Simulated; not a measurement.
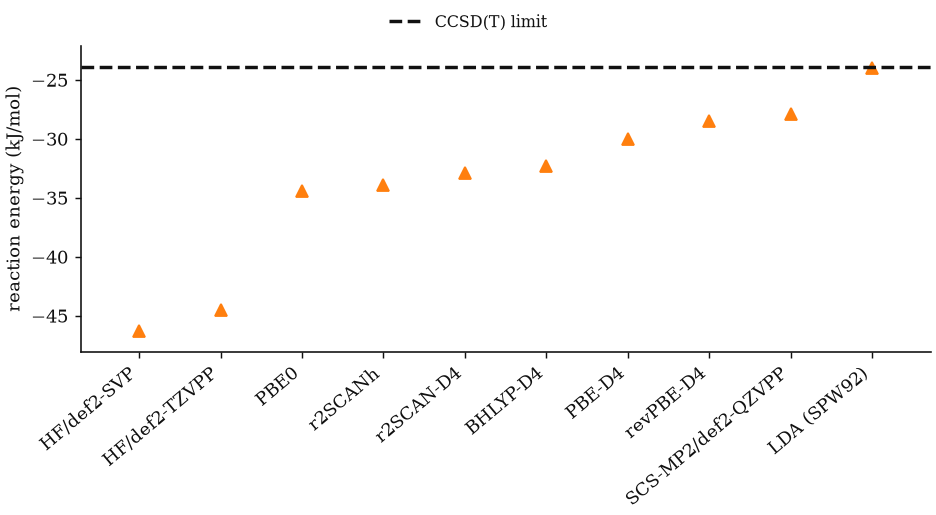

Electronic reaction energy of CH₅GaO₂ (C[O][GaH][OH]) + HF (F) → GaH₂OF ([OH][GaH][F]) + CH₄O (CO) (SMILES in brackets) at several levels (functionals in def2-TZVPP unless a basis is named), isolated molecules at PBE0-D4 triple-zeta geometries, minima by their frequencies, no zero-point or thermal terms. The line is frozen-core CCSD(T) at the basis limit (MP2 extrapolated from triple and quadruple zeta, plus CCSD(T) less MP2 in a smaller set). No dispersion term is added to PBE0 and r2SCANh. The distance of HF/def2-SVP and SCS-MP2/def2-QZVPP to the limit includes basis error.

**What range do the values span, the line included?**

From −46.3 kJ/mol (HF/def2-SVP) to −23.9 kJ/mol (CCSD(T) limit).

**What do zero-point energy and temperature add?**

Zero-point change 5.5 kJ/mol; at 298.15 K and 1 bar the CCSD(T) limit plus thermal terms gives an enthalpy of reaction of −21.3 and a free energy of −26.2 kJ/mol (harmonic PBE0-D4 modes, ideal gas).

Known limits of this run: no scalar relativity up to krypton; outer-core shells are correlated without core-valence functions, which makes the correlated values less sure; one conformer of each flexible molecule.
